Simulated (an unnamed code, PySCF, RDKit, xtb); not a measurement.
# CH4N: from the formula to a structure

Given the formula CH4N (odd number of electrons) and nothing else, which arrangement of the atoms is the most stable in the gas at 298.15 K, and what are its properties?

The funnel: GFN2-xTB relaxations, single points with a density functional, relaxations at PBE-D3(BJ)/def2-SVP, harmonic vibrations, and a last energy at a higher level. All values are calculated.

3 further runs of the same task are left out: 3 set aside as unsound or not needed.

### 1 Possible bonding patterns

A program enumerates the bonding patterns with one Lewis structure each (two rings at most, one unusual centre or charged pair), with their diastereomers. O–O, O–halogen and N–halogen bonds and N–N–N chains are not drawn. That gives 2 candidates.

```tsv
label	SMILES	spin
c171	C[NH]	doublet
c782	[CH2]N	doublet
```

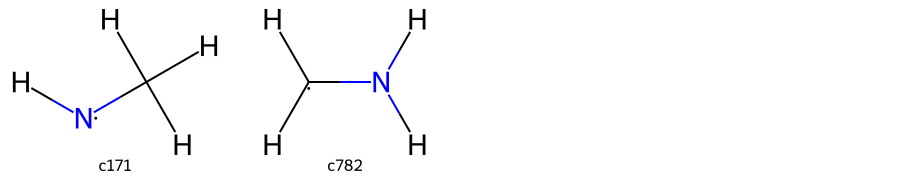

Structural formulas of the candidates.

Candidates are built by distance geometry, with a force field where one applies, in up to four conformers (letters a to d). 3 starts with atoms placed at random are added, to find patterns that the rules miss.

### 2 First filter: tight binding

All 5 starts are relaxed the same way. One of them, c573 (atoms placed at random), in full:

start.xyz

```xyz
6
c573
C      1.164720    -1.301380    -1.014720
N     -0.107540    -0.985090    -0.205820
H     -0.910530    -0.792180     0.558670
H     -1.205290    -0.641990    -0.621450
H      0.106730    -1.141280    -1.467760
H      0.475780     0.171030    -0.128350
```

Run with:

```console
$ xtb start.xyz --gfn 2 --opt --uhf 1
```

Log (excerpt; [...] marks lines left out):

```text
* xtb version 6.7.1
[...]
          :  # basis functions                  12          :
[...]
          :  # electrons                        13          :
[...]
          :  Hamiltonian                  GFN2-xTB          :
[...]
          :  net charge                          0          :
          :  unpaired electrons                  1          :
[...]
   *** convergence criteria satisfied after 14 iterations ***
[...]
   *** GEOMETRY OPTIMIZATION CONVERGED AFTER 26 ITERATIONS ***
[...]
   *** convergence criteria satisfied after 3 iterations ***
[...]
         ::                     SUMMARY                     ::
         :::::::::::::::::::::::::::::::::::::::::::::::::::::
         :: total energy              -6.874543358312 Eh    ::
         :: gradient norm              0.000218473926 Eh/a0 ::
         :: HOMO-LUMO gap              4.487434732117 eV    ::
         ::.................................................::
         :: SCC energy                -6.941747964722 Eh    ::
         :: -> isotropic ES            0.024781941040 Eh    ::
         :: -> anisotropic ES          0.004471934207 Eh    ::
         :: -> anisotropic XC          0.004981916878 Eh    ::
         :: -> dispersion             -0.001374197438 Eh    ::
         :: repulsion energy           0.067204606410 Eh    ::
         :: add. restraining           0.000000000000 Eh    ::
         :: total charge              -0.000000000000 e     ::
         :::::::::::::::::::::::::::::::::::::::::::::::::::::
[...]
         7        1.0000           -0.2165538              -5.8927 (HOMO)
         8                         -0.0516436              -1.4053 (LUMO)
[...]
     #   Z          covCN         q      C6AA      α(0)
     1   6 C        1.804    -0.373    43.216    10.623
     2   7 N        3.466    -0.136    23.947     7.268
     3   1 H        0.860     0.205     1.079     1.627
     4   1 H        0.859     0.192     1.149     1.679
     5   1 H        0.916    -0.079     4.885     3.457
     6   1 H        0.859     0.191     1.151     1.680
[...]
     #   Z sym  total        # sym  WBO       # sym  WBO       # sym  WBO
 ---------------------------------------------------------------------------
     1   6 C    1.778 --     5 H    0.987     2 N    0.755
     2   7 N    3.590 --     3 H    0.949     4 H    0.943     6 H    0.943
                             1 C    0.755
     3   1 H    0.958 --     2 N    0.949
     4   1 H    0.963 --     2 N    0.943
     5   1 H    0.994 --     1 C    0.987
     6   1 H    0.963 --     2 N    0.943
 ---------------------------------------------------------------------------
[...]
molecular dipole:
                 x           y           z       tot (Debye)
 q only:       -1.055       1.030       0.999
   full:       -1.441       1.679       0.912       6.083
molecular quadrupole (traceless):
[...]
          | TOTAL ENERGY               -6.874543358312 Eh   |
          | GRADIENT NORM               0.000218473926 Eh/α |
          | HOMO-LUMO GAP               4.487434732117 eV   |
           -------------------------------------------------
[...]
```

### 3 Distinct minima at GFN2-xTB

5 of the 5 relaxations converged; 2 ended on a minimum already found. 3 distinct structures remain:

```tsv
label	start	SMILES after	spin	energy (kcal/mol)
c782a	drawn and random	[CH2]N	doublet	0.0
c171a	drawn	C[NH]	doublet	6.4
c573	random	[CH][NH3] ‡	doublet	81.9
```

‡ marks the bonded skeleton alone, with all bonds drawn single: no Lewis structure was assigned that passes a check against the bond lengths.

GFN2-xTB has no spin polarisation, so it can't rank spin states and is rough for open shells.

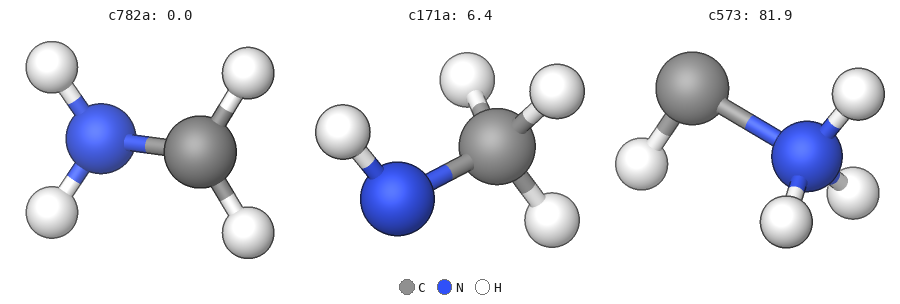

The 3 lowest minima that did not fall apart, with their GFN2-xTB energies in kcal/mol.

### 4 Second filter: single points

A choice of the minima (the low ones first, few conformers of a pattern, up to a cap) and the lowest that fell apart get a single point at r2SCAN-D4/def2-SVP on the tight-binding geometry, and one at HF/STO-3G for comparison. The first, c782a:

input.yaml

```yaml
crystal:
  periodic: [false, false, false]
  atoms:
    - {symbol: C, position_ang: [-0.804955, -0.988184, -2.321011]}
    - {symbol: "N", position_ang: [0.585201, -0.894760, -2.304121]}
    - {symbol: H, position_ang: [-1.215757, -1.971482, -2.191291]}
    - {symbol: H, position_ang: [-1.340992, -0.149390, -1.919799]}
    - {symbol: H, position_ang: [0.940220, 0.017848, -2.555586]}
    - {symbol: H, position_ang: [1.054183, -1.640009, -2.800389]}
basis:
  gaussian:
    orbitals: def2-SVP
hamiltonian:
  xc: r2scan
  dispersion: d4
scf:
  lower_state_search: off
magnetization:
  spin_polarized: true
  initial_magnetization: 1
```

Run with:

```console
$ dft run input.yaml --threads 1 --pin off --max-ram 2610MiB --events-out events.jsonl --progress --plain --runs-dir runs
```

Log (excerpt; [...] marks lines left out):

```text
Warning: RAYON_NUM_THREADS=1 ignored (pool sized by the plan → 1); use --threads N
Functional definition: r2SCAN
  name "r2SCAN"
[...]
562 factors; their error is unknown
[...]
mean field -2586.97764591 eV, -95.0696749706 hartree, gradient 7.2e-6 eV, S^2 0.754352; 0 other end points of the search recorded, 0 dependent functions left out
reference -2586.97765362 eV, -95.0696752540 hartree; 9, 8 occupied and 39, 40 virtual orbitals, 562 factors
Total energy: -2586.98856725 eV, -95.0700763225 hartree
Checks for a lower state left out: stability, starts, cluster_reference, orbital_swaps, neighbouring_geometries, increment
```

Run time: 3 s. Hardware: 1 thread of AMD EPYC (Zen 3), shared host.

Relative energies in kcal/mol, each column from its lowest structure that stays in one piece:

```tsv
label	SMILES	spin	GFN2-xTB	HF/STO-3G	r2SCAN-D4/def2-SVP
c782a	[CH2]N	doublet	0.0	12.1	0.0
c171a	C[NH]	doublet	6.4	0.0	8.1
c573	[CH][NH3] ‡	doublet	81.9	102.2	71.3
```

‡ marks the bonded skeleton alone, with all bonds drawn single: no Lewis structure was assigned that passes a check against the bond lengths.

### 5 Refinement at PBE-D3(BJ)/def2-SVP

3 candidates are relaxed at PBE-D3(BJ)/def2-SVP (chosen among the lowest in one piece). The first, c782a:

input.yaml

```yaml
crystal:
  periodic: [false, false, false]
  atoms:
    - symbol: C
      position_ang: [-0.804955, -0.988184, -2.321011]
    - symbol: N
      position_ang: [0.585201, -0.894760, -2.304121]
    - symbol: H
      position_ang: [-1.215757, -1.971482, -2.191291]
    - symbol: H
      position_ang: [-1.340992, -0.149390, -1.919799]
    - symbol: H
      position_ang: [0.940220, 0.017848, -2.555586]
    - symbol: H
      position_ang: [1.054183, -1.640009, -2.800389]
basis:
  gaussian: {orbitals: def2-SVP}
magnetization: {spin_polarized: true, initial_magnetization: 1}
hamiltonian: {xc: pbe, dispersion: d3bj}
relax: {f_tol: 0.003}
```

Run with:

```console
$ dft run input.yaml --threads 1 --pin off --max-ram 2610MiB --events-out events.jsonl --progress --plain --runs-dir runs
```

Log (excerpt; [...] marks lines left out):

```text
Warning: RAYON_NUM_THREADS=1 ignored (pool sized by the plan → 1); use --threads N
[...]
Functional definition: PBE
  name "PBE"
[...]
562 factors; their error is unknown
[...]
mean field -2585.10844986 eV, -95.0009832829 hartree, gradient 1.3e-5 eV, S^2 0.752055; 0 other end points of the search recorded, 0 dependent functions left out
[...]
reference -2585.10847470 eV, -95.0009841959 hartree; 9, 8 occupied and 39, 40 virtual orbitals, 562 factors
relax step   1: F+E_penalty+E_count = -2585.16827172 eV  Δ(F+E_penalty+E_count) = +0.000e0 eV  max|allowed force component| = 8.851e-1 eV/Å  Δτ_max = 0.0000 Å  (26 SCF iters, accepted)
[...]
relax step   6: F+E_penalty+E_count = -2585.20654174 eV  Δ(F+E_penalty+E_count) = +2.351e-6 eV  max|allowed force component| = 1.674e-2 eV/Å  Δτ_max = 0.0012 Å  (22 SCF iters, rejected (line search))
[...]
relax step   7: F+E_penalty+E_count = -2585.20654655 eV  Δ(F+E_penalty+E_count) = -2.462e-6 eV  max|allowed force component| = 7.759e-4 eV/Å  Δτ_max = 0.0006 Å  (21 SCF iters, accepted)
562 factors; their error is unknown
[...]
mean field -2585.14698939 eV, -95.0023995847 hartree, gradient 1.2e-5 eV, S^2 0.752113; 1 other end points of the search recorded, 0 dependent functions left out
[...]
reference -2585.14701452 eV, -95.0024005080 hartree; 9, 8 occupied and 39, 40 virtual orbitals, 562 factors
Total energy: -2585.20657167 eV, -95.0045891930 hartree
Atom 0 at    -0.809872    -0.987440    -2.328767 Å, force    -0.000776    -0.000083     0.000197 eV/Å
Atom 1 at     0.584173    -0.895254    -2.302728 Å, force     0.000570     0.000018     0.000086 eV/Å
Atom 2 at    -1.234933    -1.992827    -2.184539 Å, force    -0.000058     0.000220    -0.000028 eV/Å
Atom 3 at    -1.363061    -0.133246    -1.908510 Å, force    -0.000028    -0.000205    -0.000095 eV/Å
Atom 4 at     0.963667     0.020563    -2.560753 Å, force     0.000140     0.000089    -0.000069 eV/Å
Atom 5 at     1.077926    -1.637772    -2.806899 Å, force     0.000151    -0.000039    -0.000090 eV/Å
Dipole moment:     0.249807     0.035471    -0.123018 e Å
```

Wall time 31 s (1 thread of AMD EPYC (Zen 3), shared host).

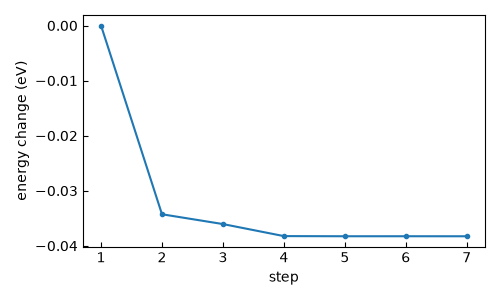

Energy along the run, all evaluated steps.

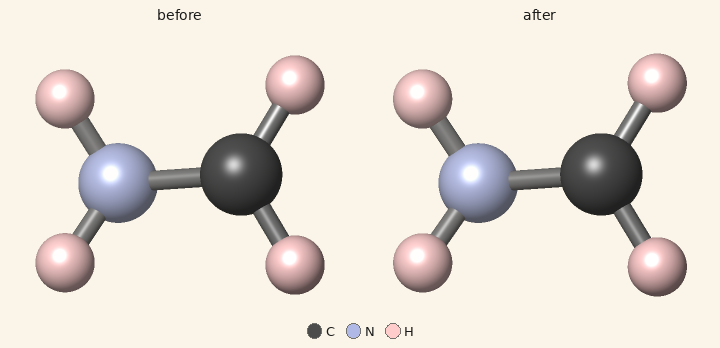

Before and after, at one scale.

After the run. Bond lengths: C1–N2 1.397 Å, C1–H3 1.101 Å, C1–H4 1.101 Å, N2–H5 1.024 Å, N2–H6 1.024 Å. Angles: C1–N2–H5 115.1°, C1–N2–H6 115.1°, N2–C1–H3 116.3°, N2–C1–H4 116.3°, H5–N2–H6 110.2°, H3–C1–H4 117.7°.

### 6 After refinement

```tsv
label	spin	r2SCAN-D4/def2-SVP (kcal/mol)	PBE-D3(BJ)/def2-SVP, relaxed (kcal/mol)	time
c782a	doublet	0.0	0.0	31 s
c171a	doublet	8.1	8.7	35 s
c573	doublet	71.3	71.1	33 s
```

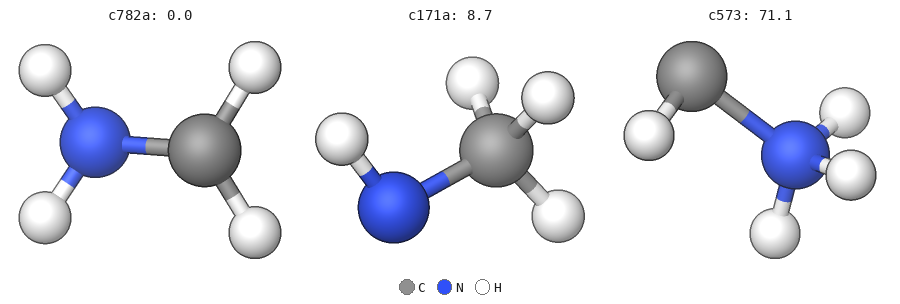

The relaxed structures, with energies at PBE-D3(BJ)/def2-SVP in kcal/mol.

### 7 Vibrations and thermal terms

The lowest few in one piece go on as finalists. Harmonic vibrations at PBE-D3(BJ)/def2-SVP test each finalist and give the zero-point energy and the thermal terms. The first, c782a:

input.yaml

```yaml
crystal:
  periodic: [false, false, false]
  atoms:
    - symbol: C
      position_ang: [-0.809872, -0.987440, -2.328767]
    - symbol: N
      position_ang: [0.584173, -0.895254, -2.302728]
    - symbol: H
      position_ang: [-1.234933, -1.992827, -2.184539]
    - symbol: H
      position_ang: [-1.363061, -0.133246, -1.908510]
    - symbol: H
      position_ang: [0.963667, 0.020563, -2.560753]
    - symbol: H
      position_ang: [1.077926, -1.637772, -2.806899]
basis:
  gaussian: {orbitals: def2-SVP}
magnetization: {spin_polarized: true, initial_magnetization: 1}
hamiltonian: {xc: pbe, dispersion: d3bj}
scf: {lower_state_search: "off"}
phonons: {}
```

Run with:

```console
$ dft run input.yaml --threads 1 --pin off --max-ram 2610MiB --events-out events.jsonl --progress --plain --runs-dir runs
```

Log (excerpt; [...] marks lines left out):

```text
Warning: RAYON_NUM_THREADS=1 ignored (pool sized by the plan → 1); use --threads N
[... 2 set-up lines as earlier in the session ...]
[...]
562 factors; their error is unknown
[...]
mean field -2585.14698911 eV, -95.0023995743 hartree, gradient 2.1e-6 eV, S^2 0.752113; 0 other end points of the search recorded, 0 dependent functions left out
[...]
reference -2585.14701423 eV, -95.0024004974 hartree; 9, 8 occupied and 39, 40 virtual orbitals, 562 factors
[...]
562 factors; their error is unknown
mean field -2585.14680326 eV, -95.0023927442 hartree, gradient 1.8e-6 eV, S^2 0.752112; 0 other end points of the search recorded, 0 dependent functions left out
[...]
reference -2585.14682836 eV, -95.0023936669 hartree; 9, 8 occupied and 39, 40 virtual orbitals, 562 factors
[...]
562 factors; their error is unknown
[...]
reference -2585.14698381 eV, -95.0023993796 hartree; 9, 8 occupied and 39, 40 virtual orbitals, 562 factors
Total energy: -2585.20657138 eV, -95.0045891824 hartree
Atom 0 at    -0.809872    -0.987440    -2.328767 Å, force    -0.000750    -0.000084     0.000190 eV/Å
Atom 1 at     0.584173    -0.895254    -2.302728 Å, force     0.000570     0.000019     0.000080 eV/Å
Atom 2 at    -1.234933    -1.992827    -2.184539 Å, force    -0.000065     0.000212    -0.000026 eV/Å
Atom 3 at    -1.363061    -0.133246    -1.908510 Å, force    -0.000037    -0.000196    -0.000089 eV/Å
Atom 4 at     0.963667     0.020563    -2.560753 Å, force     0.000136     0.000086    -0.000067 eV/Å
Atom 5 at     1.077926    -1.637772    -2.806899 Å, force     0.000147    -0.000037    -0.000087 eV/Å
Dipole moment:     0.249808     0.035471    -0.123017 e Å
Vibrations: 446.58 610.68 695.20 911.92 1227.27 1269.92 1412.04 1567.84 3069.16 3187.33 3439.57 3545.49 cm⁻¹, zero-point energy 1.325576 eV
Checks for a lower state left out: stability, starts, cluster_reference, orbital_swaps, neighbouring_geometries, increment
```

Run time: 80 s. Hardware: 1 thread of AMD EPYC (Zen 3), shared host.

### 8 Thermal terms of the finalists

At 298.15 K and 1 atm, ideal gas, rigid rotor and harmonic oscillator:

```tsv
label	SMILES	spin	point group	lowest mode (cm⁻¹)	zero-point (kcal/mol)	G − E (kcal/mol)
c782a	[CH2]N	doublet	Cs	447	30.6	16.0
c171a	C[NH]	doublet	Cs	244	29.5	14.8
c573	[CH][NH3] ‡	doublet	Cs	274	29.4	14.7
```

‡ marks the bonded skeleton alone, with all bonds drawn single: no Lewis structure was assigned that passes a check against the bond lengths.

### 9 Last filter: a higher level

Each finalist gets a single point at CCSD(T)/def2-TZVPP.

c782a, CCSD(T)/def2-TZVPP:

input.yaml: that of step 7 with these lines changed.

```diff
@@ -5,3 +5,3 @@
       position_ang: [-0.809872, -0.987440, -2.328767]
-    - symbol: N
+    - symbol: "N"
       position_ang: [0.584173, -0.895254, -2.302728]
@@ -16,6 +16,5 @@
 basis:
-  gaussian: {orbitals: def2-SVP}
+  gaussian: {orbitals: def2-TZVPP}
 magnetization: {spin_polarized: true, initial_magnetization: 1}
-hamiltonian: {xc: pbe, dispersion: d3bj}
-scf: {lower_state_search: "off"}
-phonons: {}
+scf: {omitted_lower_state_checks: [cluster_reference]}
+correlation: {method: ccsd_t, frozen_orbitals: {H: 0, "N": 1, C: 1}}
```

Run with:

```console
$ dft run input.yaml --threads 1 --pin off --max-ram 2610MiB --events-out events.jsonl --progress --plain --runs-dir runs
```

Log (excerpt; [...] marks lines left out):

```text
Warning: RAYON_NUM_THREADS=1 ignored (pool sized by the plan → 1); use --threads N
Functional definition: HF
  name "HF"
[...]
686 factors; integrals over basis functions are off by at most 1.2e-3 eV
[...]
mean field -2575.08574701 eV, -94.6326557467 hartree, gradient 4.0e-6 eV, S^2 0.762805; 0 other end points of the search recorded, 0 dependent functions left out
2 core orbitals not correlated: weight in the atoms' cores, before any rotation towards them, 1.000 or more for the frozen orbitals, at most 0.000 for the correlated occupied ones
reference -2575.08574701 eV, -94.6326557467 hartree; 7, 6 occupied and 109, 110 virtual orbitals, 686 factors
second order -10.06128520 eV of doubles, -0.00000000 eV of singles
cycle   1  -10.41083280 eV  change   -3.5e-1 eV  update   6.4e-2
[...]
cycle  10  -10.72029365 eV  change   -3.6e-6 eV  update   1.1e-5
perturbative correction -0.38688666 eV, -0.0142178226 hartree
Total energy: -2586.19292732 eV, -95.0408370944 hartree
Checks for a lower state left out: cluster_reference
```

Wall time 67 s (1 thread of AMD EPYC (Zen 3), shared host); peak memory 1.1 GiB.

### 10 c171a at CCSD(T)/def2-TZVPP

input.yaml

```yaml
crystal:
  periodic: [false, false, false]
  atoms:
    - {symbol: C, position_ang: [-0.337580, -0.836004, -2.078028]}
    - {symbol: "N", position_ang: [0.190814, -0.543739, -3.376882]}
    - {symbol: H, position_ang: [0.466426, -1.017453, -1.317706]}
    - {symbol: H, position_ang: [-0.979253, -0.010642, -1.703820]}
    - {symbol: H, position_ang: [-0.945957, -1.777844, -2.063051]}
    - {symbol: H, position_ang: [0.771483, -1.369419, -3.637157]}
basis:
  gaussian: {orbitals: def2-TZVPP}
magnetization: {spin_polarized: true, initial_magnetization: 1}
correlation: {method: ccsd_t, frozen_orbitals: {H: 0, "N": 1, C: 1}}
scf: {omitted_lower_state_checks: [cluster_reference]}
```

Run with:

```console
$ dft run input.yaml --threads 1 --pin off --max-ram 2610MiB --events-out events.jsonl --progress --plain --runs-dir runs
```

Log (excerpt; [...] marks lines left out):

```text
Warning: RAYON_NUM_THREADS=1 ignored (pool sized by the plan → 1); use --threads N
[... 2 set-up lines as earlier in the session ...]
[...]
691 factors; integrals over basis functions are off by at most 8.9e-4 eV
[...]
mean field -2575.05830431 eV, -94.6316472460 hartree, gradient 2.6e-6 eV, S^2 0.762293; 0 other end points of the search recorded, 0 dependent functions left out
2 core orbitals not correlated: weight in the atoms' cores, before any rotation towards them, 1.000 or more for the frozen orbitals, at most 0.000 for the correlated occupied ones
reference -2575.05830431 eV, -94.6316472460 hartree; 7, 6 occupied and 109, 110 virtual orbitals, 691 factors
second order -9.66291412 eV of doubles, -0.00000000 eV of singles
cycle   1  -10.17338100 eV  change   -5.1e-1 eV  update   6.2e-2
[...]
cycle  10  -10.48215901 eV  change    4.0e-6 eV  update   9.6e-6
perturbative correction -0.36045105 eV, -0.0132463318 hartree
Total energy: -2585.90091437 eV, -95.0301058164 hartree
Checks for a lower state left out: cluster_reference
```

Wall time 61 s (1 thread of AMD EPYC (Zen 3), shared host); peak memory 1.1 GiB.

### 11 Putting it together

Energies in kcal/mol from c782a; G adds the thermal terms to the CCSD(T)/def2-TZVPP energy. The columns left of the relaxed level are at the tight-binding geometries.

```tsv
label	SMILES	spin	GFN2-xTB	HF/STO-3G	r2SCAN-D4/def2-SVP	PBE-D3(BJ)/def2-SVP	HF/def2-TZVPP	MP2/def2-TZVPP	CCSD(T)/def2-TZVPP	G	share at equilibrium	T1
c782a	[CH2]N	doublet	0.0	0.0	0.0	0.0	0.0	0.0	0.0	0.0	100.0 %	0.017
c171a	C[NH]	doublet	6.4	-12.1	8.1	8.7	0.6	9.8	6.7	5.5	< 0.1 %	0.014
c573	[CH][NH3] ‡	doublet	81.9	90.1	71.3	71.1	66.4	68.6	66.7	65.3	< 0.1 %	0.012
```

‡ marks the bonded skeleton alone, with all bonds drawn single: no Lewis structure was assigned that passes a check against the bond lengths.

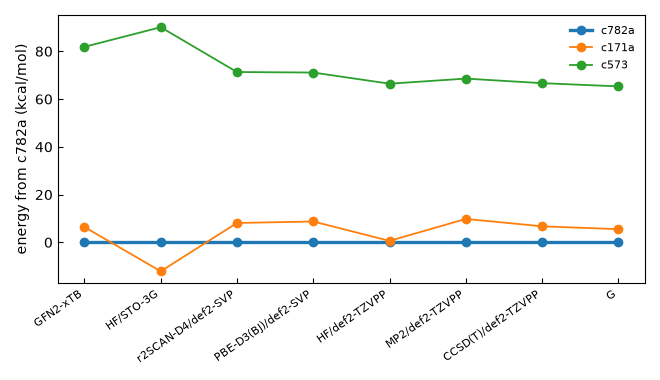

The finalists at each level, measured from c782a.

Lowest found: c782a, `[CH2]N`, a doublet of point group Cs. Bond lengths: C1–N2 1.397 Å, C1–H3 1.101 Å, C1–H4 1.101 Å, N2–H5 1.024 Å, N2–H6 1.024 Å. Angles: C1–N2–H5 115.1°, C1–N2–H6 115.1°, N2–C1–H3 116.3°, N2–C1–H4 116.3°, H5–N2–H6 110.2°, H3–C1–H4 117.7°.

```xyz
6

C    -0.8099   -0.9874   -2.3288
N     0.5842   -0.8953   -2.3027
H    -1.2349   -1.9928   -2.1845
H    -1.3631   -0.1332   -1.9085
H     0.9637    0.0206   -2.5608
H     1.0779   -1.6378   -2.8069
```

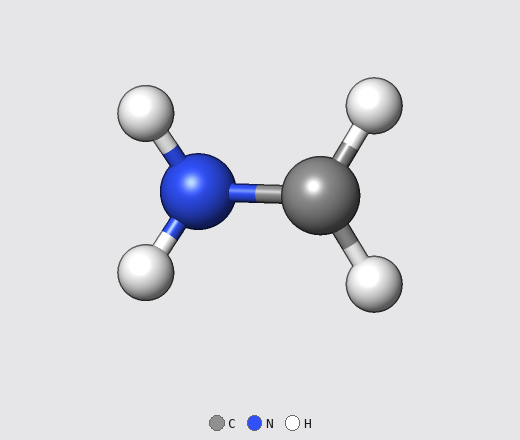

The lowest structure found, seen from a chosen angle (carbon grey, nitrogen blue, hydrogen white).

(Continued in part 2 of 2.)
